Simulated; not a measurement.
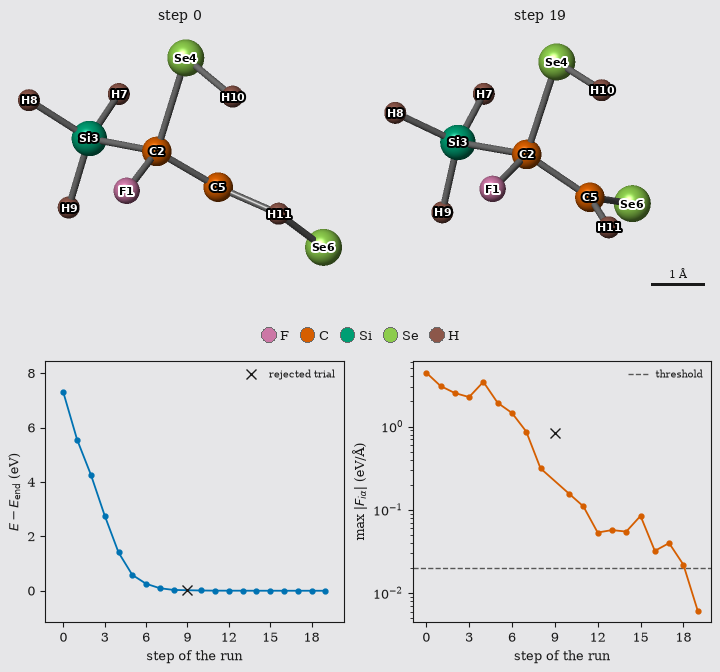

First and last geometry of a relaxation of C₂H₅FSe₂Si, with the history of the run. A ball-and-stick model, seen from a free direction.

The run was meant to prepare an end point of a later path (hydrogen shift) calculation, from a guessed geometry; whether the relaxed structure still is that end point isn't judged here.

Level of theory: RHF/def2-SVP.

The input:
```yaml
crystal:
  periodic: [false, false, false]
  atoms:
    - { symbol: F, position_ang: [-1.5164, -0.6934, -0.5465] }
    - { symbol: C, position_ang: [-0.3167, -0.1079, -0.3412] }
    - { symbol: Si, position_ang: [0.8447, -1.4642, 0.1112] }
    - { symbol: Se, position_ang: [0.3849, 0.7765, -1.9685] }
    - { symbol: C, position_ang: [-0.3835, 0.8799, 0.7525] }
    - { symbol: Se, position_ang: [-0.5904, 2.5933, 2.5145] }
    - { symbol: H, position_ang: [2.2395, -0.8926, 0.3611] }
    - { symbol: H, position_ang: [0.9873, -2.4311, -0.9733] }
    - { symbol: H, position_ang: [0.4129, -2.1141, 1.3921] }
    - { symbol: H, position_ang: [-0.9454, 1.6477, -2.0008] }
    - { symbol: H, position_ang: [-0.93683, 1.95882, 1.16605] }
basis:
  gaussian: { orbitals: def2-SVP }
hamiltonian:
  xc: hf
relax:
  f_tol: 0.02
  max_steps: 50
```

Command:
```bash
dft run input.yaml --threads 2 --pin off --max-ram 3072MiB --backend cpu --events-out ev --progress --plain --runs-dir out
```

What do the curves and the structures tell?

Answer. It converged. The energy falls by 7.293 eV in 18 accepted moves (19 points after the start). The largest force component goes from 4.4 to 0.0062 eV/Å. The line search rejected the trial step at point 9 of the run, counted from 0. The largest move after the best rigid fit is that of Se6, 1.37 Å. By element the largest moves are Se 1.37 Å, H 1.03 Å, C 0.36 Å, Si 0.25 Å, F 0.12 Å. Among the contacts that change: Si3–Se6 4.929 → 3.556 Å, C2–Se6 3.940 → 2.906 Å, Se6–H11 1.530 → 2.472 Å, C5–Se6 2.466 → 1.740 Å. New bonds form: C5–Se6 (2.47 → 1.74 Å). Bonds break: Se6–H11 (1.53 → 2.47 Å). Among the angles between lasting bonds that change: C2–C5–H11 145.4° → 112.3°, C2–Se4–H10 88.0° → 94.9°, Si3–C2–C5 109.8° → 116.5°. Among other motions, groups turn about C2–C5 by about 30°.

Cost: the run behind this (11 atoms in its input) needed 96 s of wall time on 2 threads of Intel Xeon Platinum 8581C (Emerald Rapids), with a peak memory of 0.56 GiB. The host was shared with other jobs. The program was a development build.
